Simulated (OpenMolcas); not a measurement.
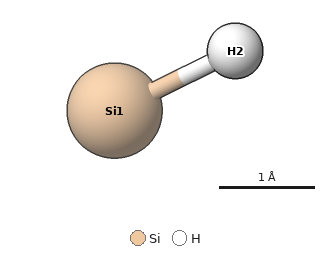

*The input geometry (ball-and-stick view, seen at an oblique angle; atoms are numbered from 1 in the order of the input).*

Bond lengths as drawn: H–Si 1.53 Å.

**SiH (charge +1): single-point calculation**

The run: single-point calculation of SiH, charge +1. Method and program: NEVPT2/6-311G (OpenMolcas 26.06).

The geometry is that of the parent species in another charge or spin state. The geometry comes from this level: PBE0-D4/def2-TZVP.

Input file:
```
>>> EXPORT MOLCAS_PRINT=2
&GATEWAY
BasLib = $CurrDir
Coord
2
bohr
Si     0.00000000     0.00000000    -0.01432412
H      0.00000000     0.00000000     2.88020718
Basis = 6-311G
Group = NoSym
&SEWARD
&RASSCF
FileOrb = $CurrDir/step2.RasOrb
Spin = 1
Nactel = 4 0 0
Inactive = 5
Ras2 = 5
OrbListing = Nothing
&CASPT2
PC-NEVPT2
Frozen = 5
```

Run on 1 thread of Arm Neoverse V2, 24 GiB of memory available, shared host.

Launched with:
```bash
export MOLCAS_MEM=1860
pymolcas step6.inp > step6.log
```

Output:
```
--- Start Module: gateway ---

                                              &GATEWAY

                       available to each process: 1.9 GB of memory, 1 thread

 Basis Set     1 Label: SI.6-311G
 Basis set is read from library:.
 basistype.tbl is not found

 Basis Set     2 Label: H.6-311G
 Basis set is read from library:.
 basistype.tbl is not found

++    Symmetry information:
      ---------------------

                    Character Table for C1

                             E
                    a        1  x, y, xy, Rz, z, xz, Ry, yz, Rx, I
--

++    Basis set information:
      ----------------------

      Basis set label: SI.6-311G.........

      Electronic valence basis set:
      ------------------
      Associated Effective Charge  14.000000 au
      Associated Actual Charge     14.000000 au
      Nuclear Model: Point charge

      Shell  nPrim  nBasis  Cartesian Spherical Contaminant
         s      12       6        X
         p       9       5        X

      Basis set label: H.6-311G.........

      Electronic valence basis set:
      ------------------
      Associated Effective Charge   1.000000 au
      Associated Actual Charge      1.000000 au
      Nuclear Model: Point charge

      Shell  nPrim  nBasis  Cartesian Spherical Contaminant
         s       5       3        X
--

++    Molecular structure info:
      -------------------------

                    ************************************************
                    **** Cartesian Coordinates / bohr, angstrom ****
                    ************************************************

     Center  Label                x              y              z                     x              y              z
        1      SI1              0.000000       0.000000      -0.014324              0.000000       0.000000      -0.007580
        2      H2               0.000000       0.000000       2.880207              0.000000       0.000000       1.524140
--

            Nuclear Potential Energy              4.83670707 au

--- Stop Module: gateway /rc=_RC_ALL_IS_WELL_ ---

--- Start Module: seward ---

                                              &SEWARD

                       available to each process: 1.9 GB of memory, 1 thread

               SEWARD will generate:
                  Multipole Moment integrals up to order  2
                  Kinetic Energy integrals
                  Nuclear Attraction integrals (point charge)
                  One-Electron Hamiltonian integrals
                  Velocity integrals
                  Orbital angular momentum around (  0.0000   0.0000   0.0863 )
                  Velocity quadrupole around (  0.0000   0.0000   0.0863 )
                  Two-Electron Repulsion integrals

                   Integrals are discarded if absolute value <: 1.00E-14
                   Integral cutoff threshold is set to       <: 1.00E-16

            Nuclear Potential Energy              4.83670707 au

      Basis set specifications :
      Symmetry species         a
      Basis functions           24

--- Stop Module: seward /rc=_RC_ALL_IS_WELL_ ---

--- Start Module: rasscf ---

                                              &RASSCF

                       available to each process: 1.9 GB of memory, 1 thread

      Header of the ONEINT file:
      --------------------------

      OrdInt status: non-squared

      Cartesian coordinates in angstrom:
      -----------------------------------------------------
      No.  Label        X            Y            Z
      -----------------------------------------------------
       1   SI1        0.00000000   0.00000000  -0.00758000
       2   H2         0.00000000   0.00000000   1.52414000
      -----------------------------------------------------
      Nuclear repulsion energy =    4.83670707

++    Wave function specifications:
      -----------------------------

      Number of closed shell electrons          10
      Number of electrons in active shells       4
      Max number of holes in RAS1 space          0
      Max nr of electrons in RAS3 space          0
      Number of inactive orbitals                5
      Number of active orbitals                  5
      Number of secondary orbitals              14
      Spin quantum number                      0.0
      State symmetry                             1
--

++    Orbital specifications:
      -----------------------

      Symmetry species                           1
                                                 a
      Frozen orbitals                            0
      Inactive orbitals                          5
      Active orbitals                            5
      RAS1 orbitals                              0
      RAS2 orbitals                              5
      RAS3 orbitals                              0
      Secondary orbitals                        14
      Deleted orbitals                           0
      Number of basis functions                 24
--

++    CI expansion specifications:
      ----------------------------

      Number of CSFs                            50
      Number of spin combinations               55
      Number of determinants                   100
      Number of root(s) required                 1
      Root chosen for geometry opt.              1
      CI root used                               1

      highest root included in the CI            1
      max. size of the explicit Hamiltonian     50
--

++    Optimization specifications:
      ----------------------------

      RASSCF algorithm: Conventional
      Maximum number of macro iterations       200
      Maximum number of SX iterations          100
      Threshold for RASSCF energy            1.000E-08
      Threshold for max MO rotation          1.000E-01
      Threshold for max BLB element          1.000E-04
      Level shift parameter                  5.000E-01
      Make Quasi-Newton update
--

      The MO-coefficients are taken from the file:
      step2.RasOrb
      Title: RASSCF average (pseudo-natural) orbitals

      Total molecular charge    1.00

      ************************************************************************************************************************
      *                                            Wave function control section                                             *
      ************************************************************************************************************************

                                         RASSCF iterations: Energy and convergence statistics
                                         ----------------------------------------------------

          iter iter root      energy       change     param      element    value   shift minimum  type update hh:mm:ss
 Nr of preliminary CI iterations:   1
        1   1    3    1  -289.18277267    0.00E+00   3.78E-06    3  22 1  1.05E-06   0.00   0.00    SX    NO    0:00:00
        2   1    2    1  -289.18277267   -6.65E-12   1.43E-06    5  23 1 -2.78E-07   0.00   0.00    SX    NO    0:00:00
        3   1    2    1  -289.18277267   -9.09E-13   6.05E-07    6  13 1 -1.32E-07   0.00   0.00    SX    NO    0:00:00
        4   1    2    1  -289.18277267   -1.14E-13   2.95E-07    6  13 1 -6.02E-08   0.00   0.00    SX    NO    0:00:00
      Convergence after  4 iterations
        5   1    2    1  -289.18277267    5.68E-13   2.95E-07    6  13 1 -2.80E-08   0.00   0.00    SX    NO    0:00:00

      ************************************************************************************************************************
                                                      Wave function printout:
                       occupation of active orbitals, and spin coupling of open shells (u,d: Spin up or down)
      ************************************************************************************************************************

      Note: transformation to natural orbitals
      has been made, which may change the order of the CSFs.

      printout of CI-coefficients larger than  0.05 for root  1
      energy=    -289.182773
      conf/sym  11111     Coeff  Weight
             1  22000  -0.97118 0.94319
             8  20200   0.13569 0.01841
            10  20020   0.13569 0.01841
            19  ud002  -0.05693 0.00324
            25  02002   0.11226 0.01260

      Natural orbitals and occupation numbers for root  1
      sym 1:   1.967293   1.917585   0.039749   0.039749   0.035625

      ************************************************************************************************************************
      *                                                    Final results                                                     *
      ************************************************************************************************************************

++    Final optimization conditions:
      ------------------------------

      Average CI energy                            -289.18277267
      RASSCF energy for state  1                   -289.18277267
      Super-CI energy                                -0.00000000
      RASSCF energy change                            0.00000000
      Max change in MO coefficients              -3.783E-07
      Max non-diagonal density matrix element     2.950E-07
      Maximum BLB matrix element                 -2.799E-08
      (orbital pair   6,  13 in symmetry   1)
      Norm of electronic gradient            4.938E-08
--

      Final state energy(ies):
      ------------------------

::    RASSCF root number  1 Total energy:   -289.18277267
      Von Neumann Entropy (Root   1) =  0.40981

      Mulliken population analysis for root number:  1
      -----------------------------------------------

++    Molecular charges:
      ------------------

      Mulliken charges per centre
      ---------------------------

                SI1     H2
      Total   12.9474  1.0526

      N-E      1.0526 -0.0526

      Total electronic charge=   14.000000

      Total            charge=    1.000000
--

      Expectation values of various properties for root number:  1
      -----------------------------------------------------------

++    Molecular properties:
      ---------------------

      Charge (e):
                      =    1.0000
      Dipole Moment (debye):
      Origin of the operator (angstrom)=    0.0000    0.0000    0.0457
                   X= -8.9022E-15               Y=  3.1752E-14               Z=  4.9769E-01           Total=  4.9769E-01
      Center of Charge (angstrom)
                     X=   -0.00000000               Y=    0.00000000               Z=    0.14929478
      Quadrupole Moment (debye*angstrom):
      Origin of the operator (angstrom)=    0.0000    0.0000    0.0457
                  XX= -8.4216E+00              XY=  5.4983E-14              XZ= -9.1431E-16              YY= -8.4216E+00
                  YZ=  1.4419E-15              ZZ= -1.2468E+01
      In traceless form (debye*angstrom)
                  XX=  2.0231E+00              XY=  8.2474E-14              XZ= -1.3715E-15              YY=  2.0231E+00
                  YZ=  2.1629E-15              ZZ= -4.0461E+00
--

      Average orbitals are written to the RASORB file
      Natural orbitals for root   1 are written to the RASORB.1 file
      Spin density orbitals for root   1 are written to the SPDORB.1 file

--- Stop Module: rasscf /rc=_RC_ALL_IS_WELL_ ---

--- Start Module: caspt2 ---

                                              &CASPT2

                       available to each process: 1.9 GB of memory, 1 thread

 ###############################################################################
 ###    WARNING: User changed nr of frozen orbitals.                         ###
 ###############################################################################

++    Wave function specifications:
      -----------------------------

      Number of closed shell electrons           0
      Number of electrons in active shells       4
      Max number of holes in RAS1 space          0
      Max number of electrons in RAS3 space      0
      Number of inactive orbitals                0
      Number of active orbitals                  5
      Number of secondary orbitals              14
      Spin quantum number                      0.0
      State symmetry                             1
      Number of CSFs                            50
      Number of CASSCF root(s) available         1
      NEVPT2 state passed to geometry opt.       1
      A file JOBMIX will be created
      This is a CASSCF or RASSCF reference function
--

++    Orbital specifications:
      -----------------------

      Symmetry species                           1
                                                 a
      Frozen orbitals                            5
      Inactive orbitals                          0
      Active orbitals                            5
      Secondary orbitals                        14
      Deleted orbitals                           0
      Number of basis functions                 24
--

++    NEVPT2 specifications:
      ----------------------

      Type of calculation                        SS-NEVPT2
      Internal contraction for energies          partially and strongly contracted
                                                 (PC-NEVPT2 and SC-NEVPT2)
      Denominator threshold for SC-NEVPT2        1.00E-09
      Fock operator                              state-specific
      0th-order Hamiltonian                      DYALL
      IPEA shift                                 0.00
      Real shift                                 0.00
      Imaginary shift                            0.00
      The input orbitals will be transformed to quasi-canonical
--

--------------------------------------------------------------------------------
 Estimated memory requirements:
  POLY3 :                   252780
  RHS:                      262097
  SIGMA :                   257000
  PRPCTL:                        0
 Available workspace:    232488970

++ NEVPT2 computation for group   1

********************************************************************************
 Multi-State initialization phase begins for group   1
--------------------------------------------------------------------------------
********************************************************************************
 Compute H0 matrices for state    1
--------------------------------------------------------------------------------
--------------------------------------------------------------------------------
 H0 matrices have been computed.

********************************************************************************
  NEVPT2 EQUATION SOLUTION
--------------------------------------------------------------------------------

  Total nr of NEVPT2 parameters:
   Before reduction:        4235
   After  reduction:        3045

 Variance of |WF0>:       0.0219021019
-----------------------------------------------------------------------------------------------------------------------------

  FINAL PC-NEVPT2 RESULT:

      Reference energy:        -289.1827726746
      E2 (Non-variational):      -0.0062335334
      E2 (Variational):          -0.0062335334
      Total energy:            -289.1890062080
      Residual norm:              0.0000000000
      Reference weight:           0.99749

      Contributions to the PC-NEVPT2 correlation energy
      Active & Virtual Only:         -0.0062335334
      One Inactive Excited:           0.0000000000
      Two Inactive Excited:           0.0000000000

  FINAL SC-NEVPT2 RESULT:

      Reference energy:        -289.1827726746
      E2 (Non-variational):      -0.0061687139
      E2 (Variational):          -0.0061687139
      Total energy:            -289.1889413885
      Residual norm:              0.0000000000
      Reference weight:           0.99760

      Contributions to the SC-NEVPT2 correlation energy
      Active & Virtual only:         -0.0061687139
      One Inactive Excited:           0.0000000000
      Two Inactive Excited:           0.0000000000

++ Denominators, etc.
--------------------------------------------------------------------------------------------------------------
 Report on small energy denominators, large coefficients, and large energy contributions.
CASE  SYMM ACTIVE-MIX  NON-ACTIVE INDICES          DENOMINATOR     RHS VALUE       COEFFICIENT     CONTRIBUTION
--

   (Skipping property calculation,
    use PROP keyword to activate)
--

  Total PC-NEVPT2 energies:
::    PC-NEVPT2 Root  1     Total energy:   -289.18900621

  A NEW JOBIPH FILE NAMED 'JOBMIX' IS PREPARED.
********************************************************************************
--- Stop Module: caspt2 /rc=_RC_ALL_IS_WELL_ ---

.##################.
.# Happy landing! #.
.##################.

    Timing: Wall=1.32 User=0.96 System=0.28
```

Key numbers:

```json
{"quantity": "outcome", "value": "converged"}
{"quantity": "total energy", "value": "−289.189006 hartree"}
{"quantity": "basis functions", "value": "24"}
{"quantity": "wall time", "value": "1.5 s"}
{"quantity": "peak memory", "value": "0.37 GiB"}
```
